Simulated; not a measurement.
# Barriers and T(E) in SiC/AlN/NbN

Wanted: barrier heights, local density of states and T(E) for SiC/AlN/NbN. The semiconductor is SiC zinc blende(111), undoped, with its far face capped by hydrogen, and the metal is NbN rock salt(111), with AlN zinc blende(111) between them (whole bilayers). After relaxation the nearest pair at the metal is Nb–Al at 3.14 Å, at a slant. The common net has a side of 3.111 Å, which strains the semiconductor by +0.4 %, the layer between by +0.0 % and the metal by -0.5 %, against typed lattice constants near PBE's. The first steps treat the bulk crystals alone.

Calculated with an electronic-structure code; PBE DFT, plane waves, PAW files, in the first sound run; inputs show where later runs differ.

### 1. Starting point

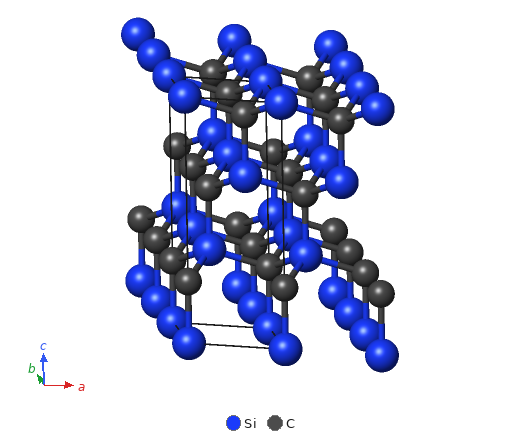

Start, viewed slightly off an axis; silicon blue, carbon dark grey. 2×3×1 cells are drawn. Bonds to atoms that aren't drawn are left out. Some periodic images of atoms are drawn too.

As a file:

```cif
data_structure
_symmetry_space_group_name_H-M 'P 1'
_symmetry_Int_Tables_number 1
_cell_length_a 3.1110
_cell_length_b 3.1110
_cell_length_c 7.5626
_cell_angle_alpha 90.000
_cell_angle_beta 90.000
_cell_angle_gamma 120.000
_cell_volume 63.39
loop_
_atom_site_label
_atom_site_type_symbol
_atom_site_fract_x
_atom_site_fract_y
_atom_site_fract_z
_atom_site_occupancy
Si1 Si 0.00000 0.00000 0.00000 1
C2 C 0.00000 0.00000 0.25000 1
Si3 Si 0.33333 0.66667 0.33333 1
C4 C 0.33333 0.66667 0.58333 1
Si5 Si 0.66667 0.33333 0.66667 1
C6 C 0.66667 0.33333 0.91667 1
```

### 2. The strained electrode, electrode SiC zinc blende(111)

The electrode is held to the junction's net and relaxed along the normal; its spacing is used for the ideal lead layers.

Input file input.yaml:

```yaml
crystal:
  lattice:
    - [3.111, 0.0, 0.0]
    - [-1.5555, 2.6942050312, 0.0]
    - [0.0, 0.0, 7.5625965003]
  atoms:
    - { symbol: Si, position: [0.0, 0.0, 0.0] }
    - { symbol: C, position: [0.0, 0.0, 0.25] }
    - { symbol: Si, position: [0.3333333333, 0.6666666667, 0.3333333333] }
    - { symbol: C, position: [0.3333333333, 0.6666666667, 0.5833333333] }
    - { symbol: Si, position: [0.6666666667, 0.3333333333, 0.6666666667] }
    - { symbol: C, position: [0.6666666667, 0.3333333333, 0.9166666667] }
kpoints:
  mp_grid: { grid: [12, 12, 4] }
scf:
  occupations: { method: fermi_dirac, width: 0.1 }
  max_iter: 150
hamiltonian:
  xc: pbe
relax:
  f_tol: 0.01
  max_steps: 40
  cell: { fix: [a, b, angles] }
```

The run is started by

```bash
$ dft run input.yaml --threads 4 --pin off --max-ram 16384MiB --backend cpu --events-out ev --progress --plain --runs-dir out
```

Then come: the strained electrode, electrode NbN rock salt(111); relaxation; T(E) from the semiconductor into the metal, atomic planes in the barrier 4, gap between the electrodes 7.68 Å; T(E) from the semiconductor into the metal, atomic planes in the barrier 6, gap between the electrodes 10.24 Å; T(E) from the semiconductor into the metal, atomic planes in the barrier 8, gap between the electrodes 12.8 Å; comparing the runs; the first cell with another functional; A repeat with changed settings: output.transmission.temperature = 150.0. Settings of the main run: atomic planes in the barrier 4, cutoff 420 eV, 12×12×1 k-mesh, Fermi-Dirac occupations, smearing width 0.1 eV, left electrode SiC zinc blende(111), right electrode NbN rock salt(111), barrier AlN zinc blende(111), barrier faces whole bilayers, net side 3.111 Å, left strain 0.0045, right strain -0.0046, barrier strain -0.0001, gap between the electrodes 7.68 Å, lead length (16.87, 16.53) Å, alignment non-magnetic.

**Question.** What will these runs give for the valence edge of the semiconductor lead against the Fermi level, 4 planes; and valence edge of the semiconductor lead against the Fermi level, 6 planes?

The metal's Fermi level lies at the conduction edge of the semiconductor (edges at -1.50 and -0.10 eV), so no Schottky barrier is left for electrons in the semiconductor, and the layer between limits the current. The edges are read from the typed mesh and energy grid, to 0.05 eV at best; the semiconductor's potential still steps by 91 meV a period, so they depend on where the lead is cut. Adding 4 atomic planes to the layer under the metal moves the conduction edge by +0.00 eV, about one grid step or less. PBEsol moves the edges to -1.40 and -0.10 eV, 1.30 eV apart on the grid against 1.40 eV.

* valence edge of the semiconductor lead against the Fermi level, 4 planes: -1.50 eV
* valence edge of the semiconductor lead against the Fermi level, 6 planes: -1.50 eV
* valence edge of the semiconductor lead against the Fermi level, 8 planes: -1.50 eV
* valence edge of the semiconductor lead against the Fermi level, PBEsol: -1.40 eV

The semiconductor is undoped and only a few nanometres thick, with its far face capped by hydrogen. A semilocal functional narrows gaps, and the two barriers add up to the gap, so their sum is too small. No spin-orbit coupling, phonons, disorder or image charges enter; the interfaces are ordered, one cell wide and lattice-matched by strain. Semilocal gaps are too small, which can bring a band edge of the barrier nearer to the Fermi level than it is.

Measured cost of this study's runs, whether or not they are used above (cutoff 420 eV), all on 4 threads of Arm Neoverse V2, shared host:

| run | level | formula | atoms | k-mesh | wall time |
| --- | --- | --- | --- | --- | --- |
| cell relaxation | PBE | SiC | 6 | 12×12×4 | 7.4 s |
| cell relaxation | PBE | NbN | 6 | 12×12×4 | 6.1 s |
| relaxation of atoms | PBE | Nb3Al3Si3HC3N5 | 18 | 8×8×1 | 30 s |
| SCF, transmission and DOS | PBE | Nb7Al2Si7HC7N9 | 33 | 12×12×1 | 2.6 min |
| SCF, transmission and DOS | PBE | Nb7Al3Si7HC7N10 | 35 | 12×12×1 | 2.7 min |
| SCF, transmission and DOS | PBE | Nb7Al4Si7HC7N11 | 37 | 12×12×1 | 2.7 min |
| SCF, transmission and DOS | PBEsol | Nb7Al2Si7HC7N9 | 33 | 12×12×1 | 2.4 min |
| SCF, transmission and DOS (altered settings) | PBE | Nb7Al2Si7HC7N9 | 33 | 12×12×1 | 2.6 min |

[Logs are printed without paths, hosts, clocks, repeated set-up lines and the standing remarks that a program may print on its own settings, such as how far it seeks lower states.]

[Hosts, paths, dates, database ids (printed as entryN), source tags and the programs' standing remarks are cut or masked in the printed files.]
